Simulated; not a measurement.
**C3H2F4O: density, localisation and related maps**

Input

```
crystal:
  periodic: [false, false, false]
  atoms:
    - {symbol: C, position_ang: [-2.579450, 0.410473, 0.679621]}
    - {symbol: C, position_ang: [-1.388069, 1.012324, 1.265188]}
    - {symbol: C, position_ang: [-0.018878, 0.796071, 0.677536]}
    - {symbol: F, position_ang: [-3.756107, 1.022897, 0.847494]}
    - {symbol: F, position_ang: [0.331741, 1.860100, -0.045588]}
    - {symbol: F, position_ang: [0.893210, 0.627169, 1.631242]}
    - {symbol: F, position_ang: [0.009803, -0.275436, -0.113669]}
    - {symbol: O, position_ang: [-2.018373, -0.135731, 1.808798]}
    - {symbol: H, position_ang: [-2.560077, -0.195295, -0.234377]}
    - {symbol: H, position_ang: [-1.489462, 1.938679, 1.844301]}
basis:
  gaussian:
    orbitals: def2-SVPD
hamiltonian:
  xc: {name: PBE0}
output: {forces: true, orbitals: {seedname: orbitals}}
```

Run with:

```sh
dft run input.yaml --threads 2 --pin off --max-ram 5220MiB --events-out events.jsonl --progress --plain --runs-dir runs
```

Geometry: PBE0-D3(BJ)/def2-SVP.

These are results of an electronic-structure code, isolated molecule in a Gaussian basis; Kohn-Sham density functional theory, functional PBE0, not measurements.

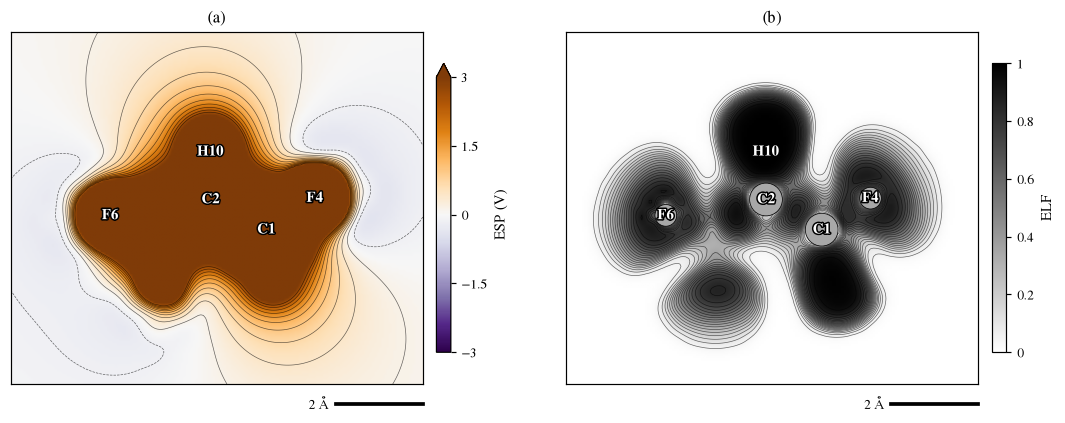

Figure 1. (a) electrostatic potential; (b) electron localisation function on the plane of atoms C1, C2 and H10. Grey discs cover the atomic cores in the ELF map.

Read the bonding off the picture.

Answer.
- Atoms in the plane: C, F and H.
- C–F (1.34 Å): the ELF peaks at about 0.80 between the atoms: a shared but strongly polarised pair.
- C–C (1.46 Å): the ELF peaks at about 0.90 between the atoms (localised, covalent bonding).
- C–H (1.10 Å): the ELF climbs to about 1 towards the hydrogen, as it does in any bond to H: an ordinary covalent bond to hydrogen.
- The ELF also peaks beside F7, F6 and F4, away from the bonds: lone-pair regions.
- In this plane, outside the dense part of the molecule, the potential is most negative (−0.4 V) near F4.

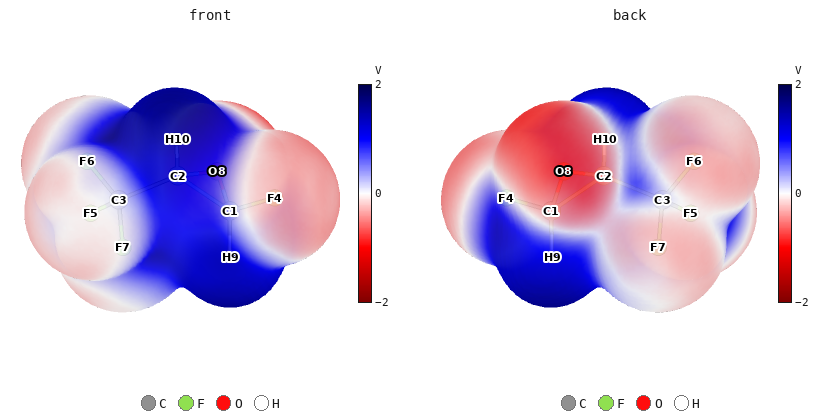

Figure 2. The electrostatic potential painted on the density surface at 0.002 e/bohr³, seen from the front and from behind; red is negative and blue positive.

Where is the surface potential most negative and most positive?

Answer. The most negative region (about −0.8 V) lies over O8, the most positive (about +1.6 V) over C3, H9 and H10.

What dipole moment does the calculation give?

Answer. Its dipole moment is 1.02 D.

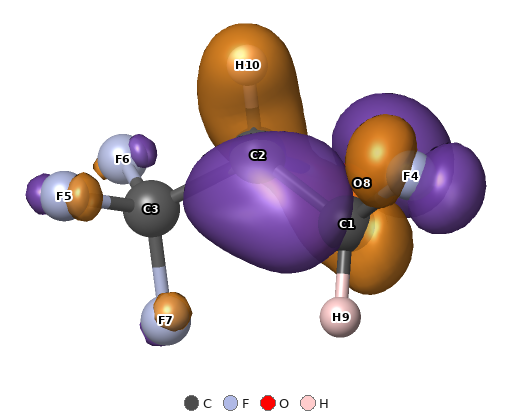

Figure 3. The HOMO−1 at ±0.15 Å⁻³ᐟ² (orange and purple are the two phases), seen at a tilt.

What is the character of this orbital?

Answer. By Hirshfeld shares it lies mainly on O8 (about 35 %), C2 (about 20 %), C1 (about 20 %) and F4 (about 15 %). Its energy is −10.03 eV.

Time and hardware: the run behind this (10 atoms in its input) needed 17 s of wall time on 2 threads of Intel Xeon at 2.5 GHz (Skylake/Cascade Lake). The host was shared, and the program was a development build.
